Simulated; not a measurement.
# Where the states of a SiC(110) film live

A film of SiC (space group F4̄3m) with (110) faces, 9 atomic planes thick (a = 3.083 Å and b = 4.360 Å in the plane). Dots are coloured by the share of each state in the outer layers of the two faces and the vacuum beyond; lines join the levels by number. Taken from a PBEsol calculation by the program (a plane-wave cutoff of 420 eV and 8 × 6 × 1 k-points). Zero is the highest filled state on the path.

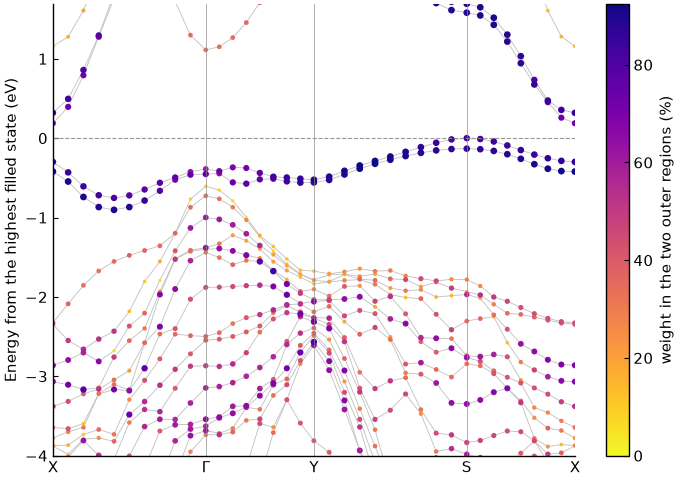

Some levels have almost nothing in the middle of the slab. At the labelled points these stand out:

| point | energy (eV) | weight in the two outer regions (%) | weight in the middle region (%) |
| --- | --- | --- | --- |
| X | −0.42 | 91 | 3 |
| S | 1.58 | 89 | 3 |
| Y | −0.56 | 86 | 3 |

A surface state looks like this in a slab calculation. For comparison, half of all levels shown have more than 44 % of their weight in the outer regions and more than 30 % in the middle one. In a film of 9 planes other surface states can reach the middle too and so miss this list.

Spin–orbit coupling is left out.

Run time: 71 s on 4 threads of Intel Xeon at 2.50GHz (Skylake/Cascade Lake), shared host (SCF, states at listed k-points and DOS, PBEsol, SiC, 18 atoms, k-mesh 8×6×1, cutoff 420 eV).
